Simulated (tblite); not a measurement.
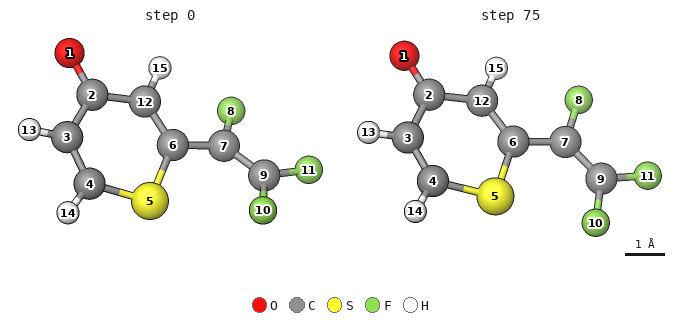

The structure of C7H3F3OS before (left) and after (right) a relaxation, at one scale.

The picture is a ball-and-stick view, seen at a tilt.

Level of theory: tblite 0.8.0, GFN2-xTB geometry optimisation, gas phase. 

What changed between the two?

F10 moves most after the best rigid fit: 0.58 Å. By element the largest moves are F 0.58 Å, S 0.28 Å, H 0.25 Å, O 0.24 Å, C 0.16 Å. Among the contacts that change: C9–F11 1.359 → 1.319 Å, C9–F10 1.351 → 1.322 Å, O1–C2 1.240 → 1.220 Å, C3–C4 1.349 → 1.337 Å. Among the angles between lasting bonds that change: F10–C9–F11 118.2° → 110.7°, S5–C4–H14 116.6° → 111.5°, C7–C9–F11 119.1° → 124.2°. Among other motions, torsion angles change about C6–C7 by about 25°. The energy falls by 21.6 kJ/mol in 75 geometry steps.

Timing: the GFN2-xTB geometry optimisation behind this (15 atoms in its input) took 0.63 s of wall time on one thread of Arm Neoverse V1, with a peak memory of 0.18 GiB. The host was shared with other jobs, which can slow a run.
